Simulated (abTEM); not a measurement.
# Rocking curve of the 100 reflection of CsCaH₃

CsCaH₃, cubic, space group Pm3̄m (No. 221), with a = 4.637 Å. A beam of 200 keV electrons is tilted in steps through the Bragg condition of 100 (1.0 on the axis, a tilt of 2.70 mrad), in a multislice simulation (abTEM) with the atoms at rest. It is also turned 37 mrad off the zone axis [001], so that at the Bragg condition 63 % or more of the intensity stays in the row of reflections through the direct beam and 100.

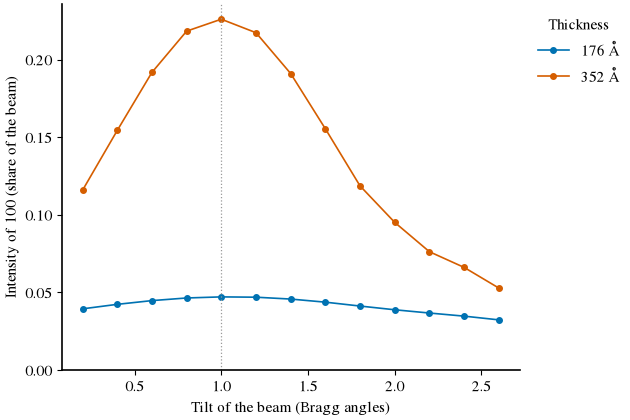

Behind 176 Å the curve is a single broad hump of 4.7 %. Behind 352 Å the highest value shown is 23 %, at the Bragg condition. The potential includes the change by bonding. With free atoms alone the curve for 352 Å would differ by up to 25 % of its highest value; such differences let electron diffraction measure bonding. Whether CsCaH₃ takes this structure at room conditions isn't tested here.

Cost of the run (abTEM, rocking curves, CsCaH3): 22 s of wall time on 1 thread of AMD EPYC 7R13 (Zen 3), shared host.
